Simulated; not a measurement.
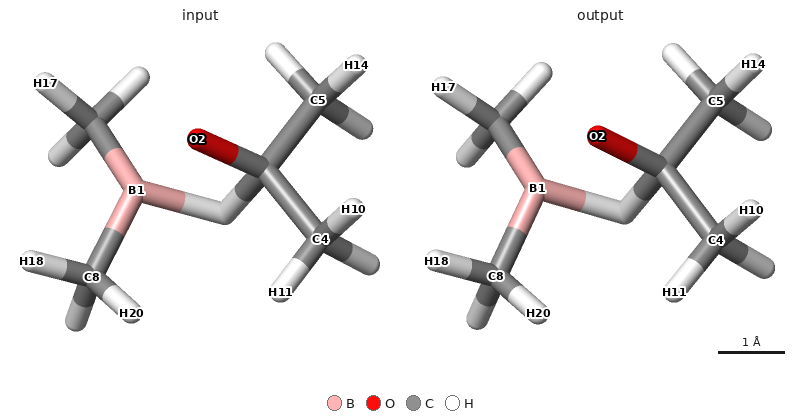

The structure of C$_{5}$H$_{13}$BO before (left) and after (right) a constrained relaxation, at one scale.

The picture is a stick view, seen at a tilt.

The reaction that was planned forms B1–H6 and breaks B1–O2, C3–H6 (atoms numbered from 1 in input order).

Level of theory: RKS PBE0-D4/def2-SVP. Settings: held fixed: the distance between atoms 1 (B) and 6 (H), the distance between atoms 1 (B) and 2 (O), the distance between atoms 3 (C) and 6 (H), counting from 1; force threshold 0.08 eV/Å; at most 120 steps.

Q: Summarise the run.

A: The optimiser took 4 steps. The atom that moves furthest after the best rigid fit is an H atom (0.13 Å). Largest moves by element: H 0.13 Å, C 0.07 Å, O 0.06 Å, B 0.05 Å. Among the contacts that change: C–H 1.087 → 1.100 Å, B–C 1.584 → 1.573 Å, C–C 1.521 → 1.517 Å. Among the angles between lasting bonds that change: O–C–H 104.4° → 108.0°, C–C–H 103.3° → 101.0°.

Cost: the PBE0-D4/def2-SVP run behind this (20 atoms in its input) took 17 s on one NVIDIA H100 GPU, with 2 threads (processor not recorded). The GPU was shared, so the time is rough. The program was a development build.
